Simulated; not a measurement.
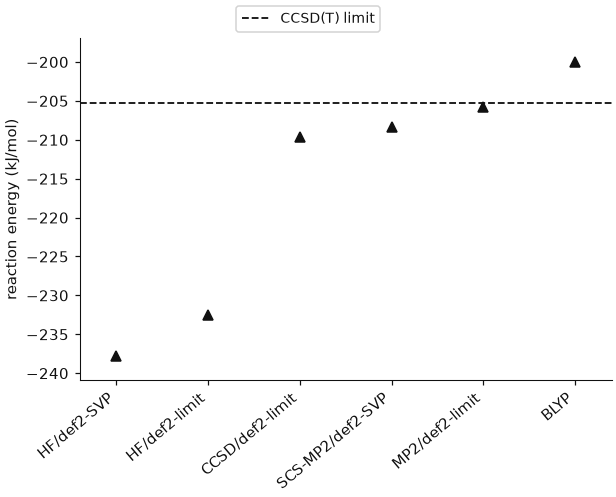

Electronic reaction energy of InH₂I ([InH2][I]) + CHCl₂I (ClC(Cl)I) → InHICl ([Cl][InH][I]) + CH₂ClI (ClCI) (SMILES in brackets) at several levels (functionals in def2-TZVPP unless a basis is named), isolated molecules at PBE0-D4 triple-zeta geometries, minima by their frequencies, no zero-point or thermal terms. The line is frozen-core CCSD(T) at the basis limit (MP2 extrapolated from triple and quadruple zeta, plus CCSD(T) less MP2 in a smaller set). The distance of HF/def2-SVP and SCS-MP2/def2-SVP to the limit includes basis error. Core potentials past Kr.

What range do the values span, the line included?

Answer. From −237.8 kJ/mol (HF/def2-SVP) to −200.0 kJ/mol (BLYP).

Give the values.

Answer.
```
           level  kJ/mol  less CCSD(T) limit
     HF/def2-SVP  −237.8               −32.6
   HF/def2-limit  −232.5               −27.2
 CCSD/def2-limit  −209.7                −4.4
SCS-MP2/def2-SVP  −208.3                −3.0
  MP2/def2-limit  −205.8                −0.5
            BLYP  −200.0                 5.3
   CCSD(T) limit  −205.3                 0.0
```

Caveats: outer-core shells are correlated without core-valence functions, which makes the correlated values less sure; spin-orbit coupling is left out, and with In and I it can shift these values.
